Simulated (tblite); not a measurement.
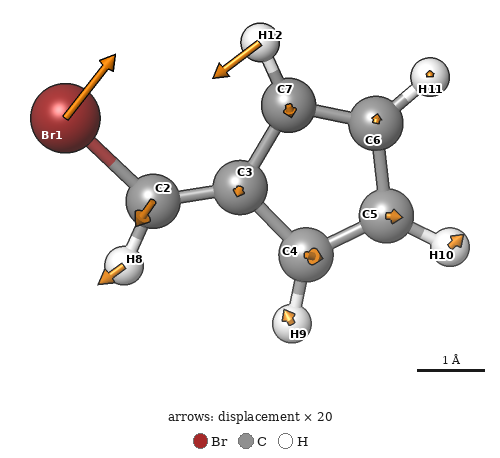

This is a relaxation of C6H5Br. The starting structure is drawn; orange arrows show the displacements, magnified 20 times. The two geometries are superimposed by the best rigid fit.

Style: ball-and-stick. Shown from a free direction.

Computed with GFN2-xTB geometry optimisation, gas phase (tblite 0.8.0). 

**Atoms of which element are displaced furthest, and by how much?**

Bromine: up to 0.063 Å, against 0.046 Å for hydrogen.

**What did the optimiser do to the structure, and how much energy did it gain?**

Br1 moves most after the best rigid fit: 0.063 Å. By element the largest moves are Br 0.063 Å, H 0.046 Å, C 0.028 Å. Some distances before and after: Br1–C2 1.861 → 1.878 Å, C4–H9 1.087 → 1.073 Å, C2–C3 1.325 → 1.337 Å, C3–C4 1.451 → 1.463 Å. Among the angles between lasting bonds that change: Br1–C2–C3 127.2° → 123.8°, Br1–C2–H8 111.1° → 113.2°. The energy falls by 3.35 kJ/mol in 23 geometry steps. The run took 0.2 s on 1 thread of Arm Neoverse N1 (shared host).
